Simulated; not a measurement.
Run report: CH₈BNO₂, geometry relaxation (part 1 of 2)

The run: geometry relaxation of CH₈BNO₂. Method and program: RKS BLYP-D4/def2-SVP.

The input holds or restrains some coordinates. It belongs to a series of runs on one base structure; here: pulled along the bonds that form and break, towards end B. Figures and captions count atoms from 1; the log counts them from 0 in places.

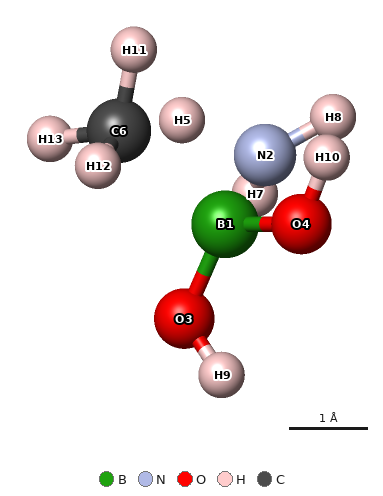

Figure 1. The starting structure (ball-and-stick view, seen at a tilt; atoms are numbered from 1 in the order of the input).

Input file
```yaml
crystal:
  periodic: [false, false, false]
  atoms:
    - { symbol: B, position_ang: [-0.209, -0.5849, -0.033] }
    - { symbol: "N", position_ang: [1.5135, -0.0684, -0.217] }
    - { symbol: O, position_ang: [-0.6281, -1.1655, -1.2166] }
    - { symbol: O, position_ang: [-0.4125, -1.2902, 1.1433] }
    - { symbol: H, position_ang: [0.5816, 0.8899, -0.1615] }
    - { symbol: C, position_ang: [-0.774, 1.184, 0.0296] }
    - { symbol: H, position_ang: [1.9272, -0.294, -1.1062] }
    - { symbol: H, position_ang: [2.1571, -0.2365, 0.5395] }
    - { symbol: H, position_ang: [-0.9099, -2.0691, -1.0869] }
    - { symbol: H, position_ang: [-0.1246, -0.8481, 1.9373] }
    - { symbol: H, position_ang: [-0.4876, 1.8557, 0.8428] }
    - { symbol: H, position_ang: [-1.8084, 0.9102, 0.2486] }
    - { symbol: H, position_ang: [-0.8253, 1.7168, -0.92] }
basis:
  gaussian: { orbitals: def2-SVP }
hamiltonian:
  xc: blyp
  dispersion: d4
relax:
  f_tol: 0.15
  max_steps: 25
  restrain:
    - { distance: [0, 5], at: 1.6, k: 30.0 }
    - { distance: [4, 1], at: 1.02, k: 30.0 }
    - { distance: [0, 1], at: 2.85, k: 30.0 }
    - { distance: [4, 5], at: 2.37, k: 30.0 }
```

Run as:
```bash
dft run input.yaml --threads 2 --pin off --max-ram 3072MiB --backend cpu --events-out ev --progress --plain --runs-dir out
```

What the program printed
```
The last accepted step is kept in [file] (removed where the run ends without a failure and the disk answers)
Engine: dft, aarch64-unknown-linux-gnu
Functional definition: BLYP
  parameter beta = 0.0042
  parameter a = 0.04918
  parameter b = 0.132
  parameter c = 0.2533
  parameter d = 0.349
  exchange = b88_x(beta = beta)
  correlation = lyp_c(a = a, b = b, c = c, d = d)
1234 factors; their error is unknown
mean field evaluation 1: about -7401.4516 eV, gradient 1.0e2 eV
mean field evaluation 2: about -7360.9797 eV, gradient 1.7e2 eV
mean field evaluation 4: about -7420.3767 eV, gradient 1.3e1 eV
mean field evaluation 8: about -7420.7607 eV, gradient 2.3e-1 eV
mean field evaluation 16: about -7420.7160 eV, gradient 2.1e-4 eV
mean field -7420.71595297 eV, -272.7062813298 hartree, gradient 2.4e-5 eV, S^2 0.000000; 0 other end points of the search recorded, 0 dependent functions left out
the calculation of the forces begins
reference -7420.71626661 eV, -272.7062928557 hartree; 21, 21 occupied and 89, 89 virtual orbitals, 1234 factors
relax step   1: F+E_penalty+E_count = -7421.20251801 eV  Δ(F+E_penalty+E_count) = +0.000e0 eV  max|allowed force component| = 2.555e0 eV/Å  E_restraint = 32.91759043 eV  max|allowed force component, restraints' pulls added| = 3.640e1 eV/Å  Δτ_max = 0.0000 Å  (29 SCF iters, accepted)
  distance B 0 - C 5 = 1.8580 Å
  distance H 4 - N 1 = 1.3379 Å
  distance B 0 - N 1 = 1.8077 Å
  distance H 4 - C 5 = 1.4002 Å
these checks for a lower state are left out or cut short: starts, cluster_reference, orbital_swaps, neighbouring_geometries, increment
1234 factors; their error is unknown
mean field -7421.03535544 eV, -272.7180191539 hartree, gradient 1.4e-5 eV, S^2 0.000000; 0 other end points of the search recorded, 0 dependent functions left out
the calculation of the forces begins
reference -7421.03567383 eV, -272.7180308546 hartree; 21, 21 occupied and 89, 89 virtual orbitals, 1234 factors
relax step   2: F+E_penalty+E_count = -7421.51519282 eV  Δ(F+E_penalty+E_count) = -3.127e-1 eV  max|allowed force component| = 3.456e0 eV/Å  E_restraint = 16.72266224 eV  max|allowed force component, restraints' pulls added| = 2.643e1 eV/Å  Δτ_max = 0.1949 Å  (35 SCF iters, accepted)
  distance B 0 - C 5 = 1.8055 Å
  distance H 4 - N 1 = 1.1818 Å
  distance B 0 - N 1 = 2.0850 Å
  distance H 4 - C 5 = 1.6908 Å
these checks for a lower state are left out or cut short: starts, cluster_reference, orbital_swaps, neighbouring_geometries, increment
1234 factors; their error is unknown
mean field evaluation 32: about -7421.4341 eV, gradient 6.0e-5 eV
mean field -7421.43405877 eV, -272.7326712311 hartree, gradient 1.3e-5 eV, S^2 0.000000; 0 other end points of the search recorded, 0 dependent functions left out
the calculation of the forces begins
reference -7421.43437956 eV, -272.7326830199 hartree; 21, 21 occupied and 89, 89 virtual orbitals, 1234 factors
relax step   3: F+E_penalty+E_count = -7421.91001750 eV  Δ(F+E_penalty+E_count) = -3.948e-1 eV  max|allowed force component| = 5.124e0 eV/Å  E_restraint = 6.31404703 eV  max|allowed force component, restraints' pulls added| = 1.400e1 eV/Å  Δτ_max = 0.1949 Å  (35 SCF iters, accepted)
  distance B 0 - C 5 = 1.7367 Å
  distance H 4 - N 1 = 1.0361 Å
  distance B 0 - N 1 = 2.3669 Å
  distance H 4 - C 5 = 1.9593 Å
these checks for a lower state are left out or cut short: starts, cluster_reference, orbital_swaps, neighbouring_geometries, increment
1234 factors; their error is unknown
mean field -7421.90203184 eV, -272.7498689241 hartree, gradient 1.0e-5 eV, S^2 0.000000; 0 other end points of the search recorded, 0 dependent functions left out
the calculation of the forces begins
reference -7421.90235583 eV, -272.7498808306 hartree; 21, 21 occupied and 89, 89 virtual orbitals, 1234 factors
relax step   4: F+E_penalty+E_count = -7422.35826533 eV  Δ(F+E_penalty+E_count) = -4.482e-1 eV  max|allowed force component| = 3.339e0 eV/Å  E_restraint = 0.99777250 eV  max|allowed force component, restraints' pulls added| = 7.156e0 eV/Å  Δτ_max = 0.1947 Å  (35 SCF iters, accepted)
  distance B 0 - C 5 = 1.6575 Å
  distance H 4 - N 1 = 0.9875 Å
  distance B 0 - N 1 = 2.6832 Å
  distance H 4 - C 5 = 2.1847 Å
these checks for a lower state are left out or cut short: starts, cluster_reference, orbital_swaps, neighbouring_geometries, increment
1234 factors; their error is unknown
mean field -7422.52843411 eV, -272.7728887832 hartree, gradient 8.5e-6 eV, S^2 0.000000; 0 other end points of the search recorded, 0 dependent functions left out
the calculation of the forces begins
reference -7422.52875930 eV, -272.7729007334 hartree; 21, 21 occupied and 89, 89 virtual orbitals, 1234 factors
relax step   5: F+E_penalty+E_count = -7422.96680481 eV  Δ(F+E_penalty+E_count) = -6.085e-1 eV  max|allowed force component| = 1.509e0 eV/Å  E_restraint = 0.02075880 eV  max|allowed force component, restraints' pulls added| = 1.791e0 eV/Å  Δτ_max = 0.1972 Å  (36 SCF iters, accepted)
  distance B 0 - C 5 = 1.6052 Å
  distance H 4 - N 1 = 1.0029 Å
  distance B 0 - N 1 = 2.8404 Å
  distance H 4 - C 5 = 2.3388 Å
these checks for a lower state are left out or cut short: starts, cluster_reference, orbital_swaps, neighbouring_geometries, increment
1234 factors; their error is unknown
mean field -7422.71561233 eV, -272.7797674559 hartree, gradient 8.3e-6 eV, S^2 0.000000; 0 other end points of the search recorded, 0 dependent functions left out
the calculation of the forces begins
reference -7422.71593624 eV, -272.7797793592 hartree; 21, 21 occupied and 89, 89 virtual orbitals, 1234 factors
relax step   6: F+E_penalty+E_count = -7423.15750559 eV  Δ(F+E_penalty+E_count) = -1.907e-1 eV  max|allowed force component| = 1.066e0 eV/Å  E_restraint = 0.00705023 eV  max|allowed force component, restraints' pulls added| = 1.130e0 eV/Å  Δτ_max = 0.1920 Å  (36 SCF iters, accepted)
  distance B 0 - C 5 = 1.5955 Å
  distance H 4 - N 1 = 1.0221 Å
  distance B 0 - N 1 = 2.8674 Å
  distance H 4 - C 5 = 2.3820 Å
these checks for a lower state are left out or cut short: starts, cluster_reference, orbital_swaps, neighbouring_geometries, increment
1234 factors; their error is unknown
mean field evaluation 64: about -7422.7190 eV, gradient 6.0e-5 eV
mean field -7422.71895071 eV, -272.7798901389 hartree, gradient 7.9e-6 eV, S^2 0.000000; 0 other end points of the search recorded, 0 dependent functions left out
the calculation of the forces begins
reference -7422.71926655 eV, -272.7799017459 hartree; 21, 21 occupied and 89, 89 virtual orbitals, 1234 factors
relax step   7: F+E_penalty+E_count = -7423.16623085 eV  Δ(F+E_penalty+E_count) = -8.725e-3 eV  max|allowed force component| = 1.013e0 eV/Å  E_restraint = 0.00133993 eV  max|allowed force component, restraints' pulls added| = 1.013e0 eV/Å  Δτ_max = 0.2000 Å  (36 SCF iters, accepted)
  distance B 0 - C 5 = 1.5955 Å
  distance H 4 - N 1 = 1.0250 Å
  distance B 0 - N 1 = 2.8553 Å
  distance H 4 - C 5 = 2.3740 Å
these checks for a lower state are left out or cut short: starts, cluster_reference, orbital_swaps, neighbouring_geometries, increment
1234 factors; their error is unknown
mean field -7422.76881322 eV, -272.7817225523 hartree, gradient 1.9e-5 eV, S^2 0.000000; 0 other end points of the search recorded, 0 dependent functions left out
the calculation of the forces begins
reference -7422.76913151 eV, -272.7817342492 hartree; 21, 21 occupied and 89, 89 virtual orbitals, 1234 factors
relax step   8: F+E_penalty+E_count = -7423.21604610 eV  Δ(F+E_penalty+E_count) = -4.982e-2 eV  max|allowed force component| = 2.909e-1 eV/Å  E_restraint = 0.00170802 eV  max|allowed force component, restraints' pulls added| = 9.474e-2 eV/Å  Δτ_max = 0.1143 Å  (29 SCF iters, accepted)
```

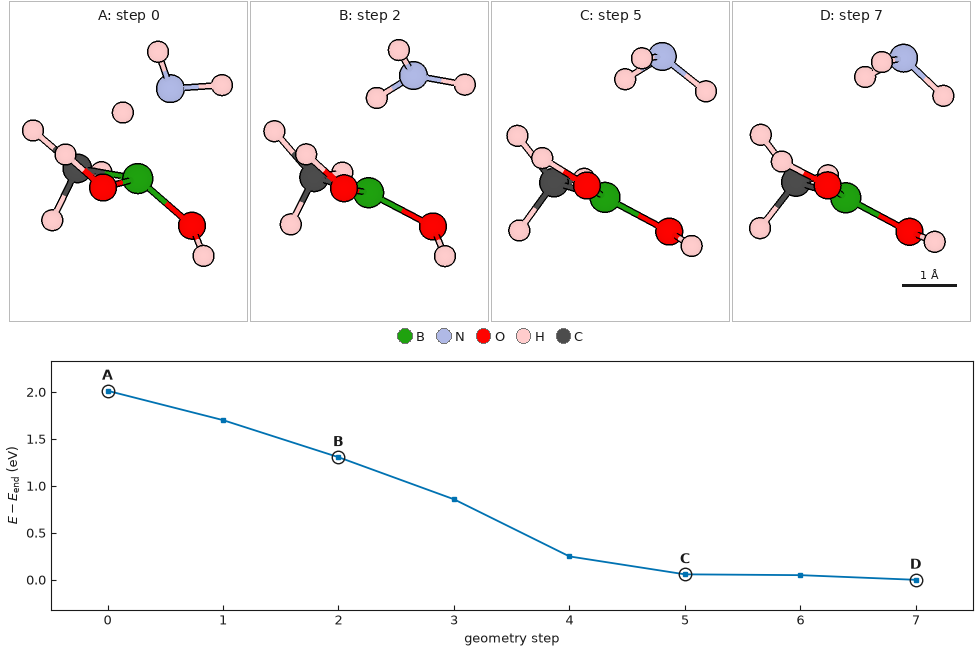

Figure 2. Frames of the restrained relaxation (ball-and-stick view, seen at a tilt) above the curves, on which the letters mark them (the first geometry is step 0 here and step 1 in the log).

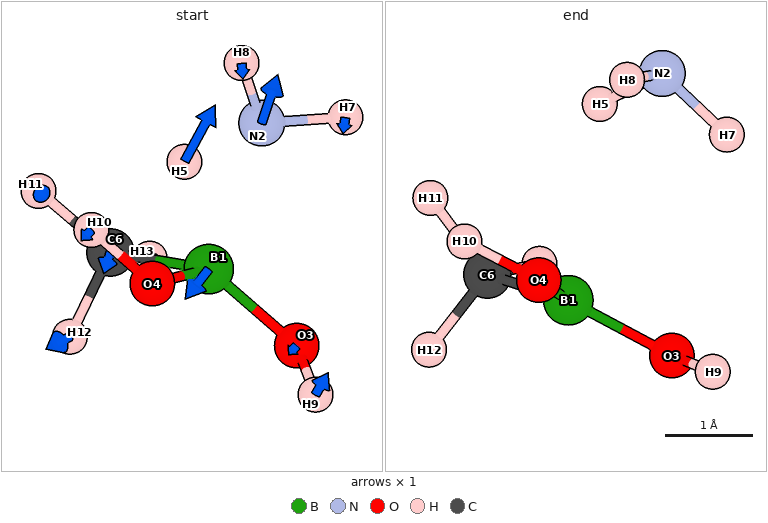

Figure 3. Before (left) and after (right) the restrained relaxation, at one scale (ball-and-stick view, seen at a tilt). The blue arrows give the displacements, at true length. Over 7 geometry steps the energy falls by 2.014 eV. The largest force component goes from 2.6 to 0.29 eV/Å. The atom that moves furthest after the best rigid fit is H5 (0.76 Å). By element the largest moves are H 0.76 Å, N 0.65 Å, B 0.47 Å, C 0.29 Å, O 0.15 Å. Distances before and after: N2–H5 1.338 → 1.024 Å, B1–C6 1.858 → 1.596 Å, N2–H7 1.006 → 1.027 Å, O3–H9 0.955 → 0.976 Å. New bonds form: N2–H5 (1.34 → 1.02 Å). Among the angles that change: B1–C6–H12 93.2° → 110.0°, O4–B1–C6 114.3° → 125.3°, O3–B1–C6 109.7° → 117.3°. (Atoms are counted from 1 in the order of the input.)

Timing: the BLYP-D4/def2-SVP relaxation behind this (13 atoms in its input) took 21 s of wall time on 2 threads of Arm Neoverse V1, with a peak memory of 0.17 GiB. The host was shared with other jobs. The program was a development build.
